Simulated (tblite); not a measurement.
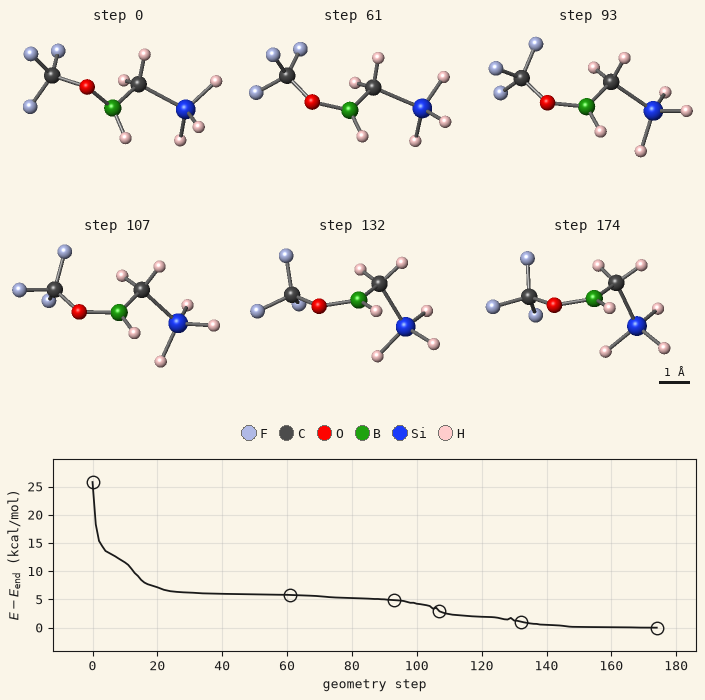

Frames of a relaxation of C$_{2}$H$_{6}$BF$_{3}$OSi, marked on the history of the run. The picture is a ball-and-stick view, seen at a tilt.

Computed with GFN2-xTB geometry optimisation, gas phase (tblite). 

> Describe the path.

Over 174 geometry steps the energy falls by 25.8 kcal/mol. The largest move after the best rigid fit is that of an H atom, 1.98 Å. Largest moves by element: H 1.98 Å, F 1.83 Å, B 1.07 Å, C 0.71 Å, Si 0.69 Å, O 0.32 Å. Some distances before and after: B–O 1.461 → 1.380 Å, C–Si 1.857 → 1.925 Å, C–O 1.365 → 1.307 Å, C–F 1.384 → 1.335 Å. Bond angles that change, for instance: C–O–B 114.7° → 125.9°, C–B–H 117.4° → 123.8°, O–B–C 119.3° → 124.7°. Among other motions, groups turn about C–Si by about 25°. Cost: 0.9 s on 1 thread of Arm Neoverse V2, with other jobs on the host. From step 0 to 61: the O atom moves most (0.68 Å), energy −20.0 kcal/mol. From step 61 to 93: an H atom moves most (0.88 Å), energy −0.93 kcal/mol. From step 93 to 107: an F atom moves most (0.71 Å), energy −1.98 kcal/mol. From step 107 to 132: an H atom moves most (0.87 Å), energy −1.82 kcal/mol. From step 132 to 174: an F atom moves most (0.46 Å), energy −1.08 kcal/mol.

```json
{"step": "0", "E − E(0), kcal/mol": "0.00"}
{"step": "1", "E − E(0), kcal/mol": "-7.50"}
{"step": "2", "E − E(0), kcal/mol": "-10.42"}
{"step": "3", "E − E(0), kcal/mol": "-11.37"}
{"step": "4", "E − E(0), kcal/mol": "-12.21"}
{"step": "5", "E − E(0), kcal/mol": "-12.54"}
{"step": "6", "E − E(0), kcal/mol": "-12.86"}
{"step": "7", "E − E(0), kcal/mol": "-13.17"}
{"step": "8", "E − E(0), kcal/mol": "-13.54"}
{"step": "9", "E − E(0), kcal/mol": "-13.88"}
{"step": "10", "E − E(0), kcal/mol": "-14.24"}
{"step": "19", "E − E(0), kcal/mol": "-18.45"}
{"step": "27", "E − E(0), kcal/mol": "-19.51"}
{"step": "36", "E − E(0), kcal/mol": "-19.75"}
{"step": "45", "E − E(0), kcal/mol": "-19.86"}
{"step": "53", "E − E(0), kcal/mol": "-19.94"}
{"step": "62", "E − E(0), kcal/mol": "-20.03"}
{"step": "70", "E − E(0), kcal/mol": "-20.23"}
{"step": "79", "E − E(0), kcal/mol": "-20.55"}
{"step": "88", "E − E(0), kcal/mol": "-20.72"}
{"step": "96", "E − E(0), kcal/mol": "-21.09"}
{"step": "105", "E − E(0), kcal/mol": "-22.45"}
{"step": "114", "E − E(0), kcal/mol": "-23.65"}
{"step": "122", "E − E(0), kcal/mol": "-23.91"}
{"step": "131", "E − E(0), kcal/mol": "-24.59"}
{"step": "139", "E − E(0), kcal/mol": "-25.28"}
{"step": "148", "E − E(0), kcal/mol": "-25.66"}
{"step": "157", "E − E(0), kcal/mol": "-25.70"}
{"step": "165", "E − E(0), kcal/mol": "-25.74"}
{"step": "174", "E − E(0), kcal/mol": "-25.81"}
```
